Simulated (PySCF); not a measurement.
**Run report: BH₃F (charge −1), single-point calculation**

BH₃F, charge −1, SMILES [H][B-]([H])([H])F, computed with DF-CCSD(T)/DZP, RHF (PySCF 2.14.0).

The geometry comes from this level: GFN2-xTB.

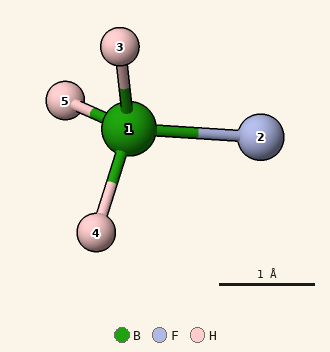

Fig. 1: The structure as given in the input (ball-and-stick view, seen at a tilt; atoms are numbered from 1 in the order of the input). Bond lengths as drawn: B–F 1.45 Å and B–H 1.23 Å.

### Input file (run.py)
```python
from pyscf import gto, scf, cc

system = gto.M(
    atom='''
B
F 1 1.446574
H 1 1.22655 2 108.38923
H 1 1.22791 3 110.50736 2 118.62289
H 1 1.22618 3 110.5727 4 122.69625
''',
    max_memory=1860,
    symmetry=True,
    verbose=3,
    charge=-1,
    basis='dzp',
)

hf = scf.RHF(system)
hf = hf.density_fit()
hf.kernel()

mycc = cc.CCSD(hf, frozen=2).density_fit()
mycc.kernel()
e_t = mycc.ccsd_t()
etot = mycc.e_tot + e_t
print(f'total energy: {etot:.8f} hartree')
hf.analyze()
```

Command:
```bash
OMP_NUM_THREADS=1 python run.py
```

### Log
```
WARN: Even tempered Gaussians are generated as DF auxbasis for  F H B

converged SCF energy = -125.92220815765
E(RCCSD) = -126.2461004406946  E_corr = -0.3238922830444046
RCCSD(T) correction = -0.00588136116942762
total energy: -126.25198180 hartree
**** MO energy ****
MO #1   energy= -25.9781361578548  occ= 2
MO #2   energy= -7.34777522706118  occ= 2
MO #3   energy= -1.2746949304651   occ= 2
MO #4   energy= -0.487889494503648 occ= 2
MO #5   energy= -0.37403376294188  occ= 2
MO #6   energy= -0.37398170413718  occ= 2
MO #7   energy= -0.336002708052148 occ= 2
MO #8   energy= -0.179735574795653 occ= 2
MO #9   energy= -0.179422693887879 occ= 2
MO #10  energy= 0.405349014395689  occ= 0
MO #11  energy= 0.454326631766386  occ= 0
MO #12  energy= 0.454367331138463  occ= 0
MO #13  energy= 0.468709432441817  occ= 0
MO #14  energy= 0.59016857843267   occ= 0
MO #15  energy= 0.59018802796108   occ= 0
MO #16  energy= 0.844091034640897  occ= 0
MO #17  energy= 0.885766438626827  occ= 0
MO #18  energy= 1.0294313875126    occ= 0
MO #19  energy= 1.02999788993323   occ= 0
MO #20  energy= 1.11692267366393   occ= 0
MO #21  energy= 1.25790540174552   occ= 0
MO #22  energy= 1.25798910180963   occ= 0
MO #23  energy= 1.28193963777999   occ= 0
MO #24  energy= 1.46527491943172   occ= 0
MO #25  energy= 1.46532032897577   occ= 0
MO #26  energy= 1.82120451554721   occ= 0
MO #27  energy= 1.82180017168682   occ= 0
MO #28  energy= 1.90922672983515   occ= 0
MO #29  energy= 2.00008003434655   occ= 0
MO #30  energy= 2.20773995379646   occ= 0
MO #31  energy= 2.20834662109639   occ= 0
MO #32  energy= 2.3790026313947    occ= 0
MO #33  energy= 2.6340855636013    occ= 0
MO #34  energy= 2.63443543875244   occ= 0
MO #35  energy= 2.75746234589511   occ= 0
MO #36  energy= 2.9459629178365    occ= 0
MO #37  energy= 2.94756337607129   occ= 0
MO #38  energy= 2.96499219221737   occ= 0
MO #39  energy= 4.42352398576316   occ= 0
MO #40  energy= 4.42354486037006   occ= 0
MO #41  energy= 4.58790076215435   occ= 0
MO #42  energy= 4.58817200643342   occ= 0
MO #43  energy= 4.7166936092298    occ= 0
MO #44  energy= 14.2189829260231   occ= 0
MO #45  energy= 44.4137312961997   occ= 0
 ** Mulliken atomic charges  **
charge of    0B =     -0.08357
charge of    1F =     -0.51451
charge of    2H =     -0.13385
charge of    3H =     -0.13438
charge of    4H =     -0.13370

WARN: System has nonzero charge -1; the dipole moment is origin-dependent.
Location of origin: [0. 0. 0.]

Dipole moment(X, Y, Z, Debye): -1.65903,  0.00663,  0.00217
```

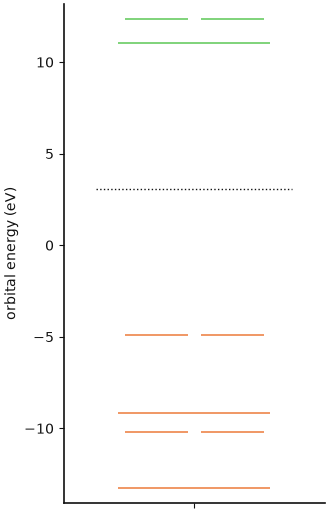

Fig. 2: Orbital energies near the frontier (SCF reference); the dotted line parts filled from empty levels, and levels within 0.02 eV of each other stand side by side. Highest filled −4.88 eV, lowest empty 11.03 eV, 15.91 eV apart.

### Results in brief

- outcome: converged
- total energy: −126.251982 hartree
- SCF energy: −125.922208 hartree
- correlation energy: −0.329774 hartree
- (T) correction: −0.005881 hartree
- basis functions: 45
- T1 diagnostic: 0.010
- HOMO of the SCF reference: −4.88 eV
- LUMO of the SCF reference: 11.03 eV
- hardware: 1 thread of Intel Xeon (Granite Rapids), 64 GiB of memory available, shared host
- wall time: 1.4 s
- peak memory: 0.13 GiB
